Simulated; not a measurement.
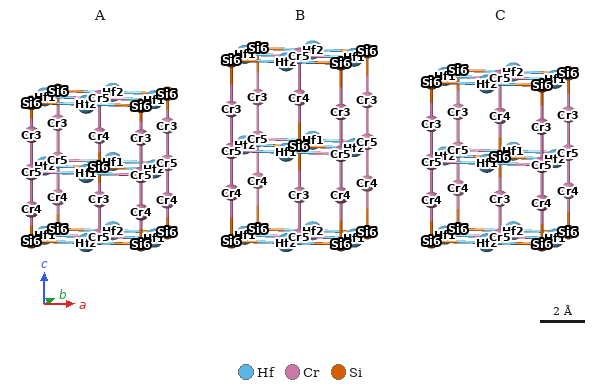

3 geometries from one relaxation of crystalline Hf2Cr3Si (a generated structure, set up in I4/mmm) (coarse preliminary run), in shuffled order. Style: ball-and-stick. Shown: the conventional cell (2 times the calculation's cell), slightly off an axis. Lengths and directions refer to the drawn axes.

Level of theory: DFT PBE, scalar-relativistic, plane waves, PAW. Settings: plane-wave cutoff 420 eV; k-point mesh 6 × 6 × 6; occupations gaussian; smearing width 0.1 eV; collinear spin; cell and atoms relaxed; force threshold 0.04 eV/Å; at most 70 steps.

Question: Put them in the order of the run, from the start to the converged end.

Answer: A, C, B. They are steps 0, 3, 12, at +3243 meV per atom, +431 meV per atom relative to the last. The largest moves relative to the cell, 0.33 Å, are those of Cr3 and Cr4. Cr4 goes along +c. Hf and Si stay in place. The volume changes by +30.4 %, with a = b 5.209 → 5.203 Å (−0.1 %), c 6.440 → 8.414 Å (+30.6 %). Among the contacts that change: Hf1–Hf2 3.220 → 4.207 Å, Cr3–Si6 1.481 → 2.265 Å, Hf1–Cr3 2.996 → 3.449 Å, Cr3–Cr5 1.739 → 1.942 Å. The space group stays I4/mmm (No. 139). Over 10 accepted moves (12 points after the start) the energy falls by 3243 meV per atom. The largest force component goes from 29 to 0.0027 eV/Å. The pressure goes from 89.98 to −0.12 GPa. At 2 points the geometry stayed and the basis and grid were re-selected for the new cell (energy shift of 56.2 meV per atom at most each time). The program noted that the starting moments weren't kept. The run may lie on a higher electronic state than the lowest, so the end point isn't shown to be the ground-state structure.

The PBE cell relaxation behind this (6 atoms in its input) took 12 min of wall time on one thread of Intel Xeon Platinum 8259CL (Skylake/Cascade Lake), with a peak memory of 0.75 GiB. The command was `dft run input.yaml --threads 1 --pin off --max-ram 2560MiB --backend cpu --events-out ev --progress --plain --runs-dir out`. The host was shared, so the time is rough. The program was a development build.
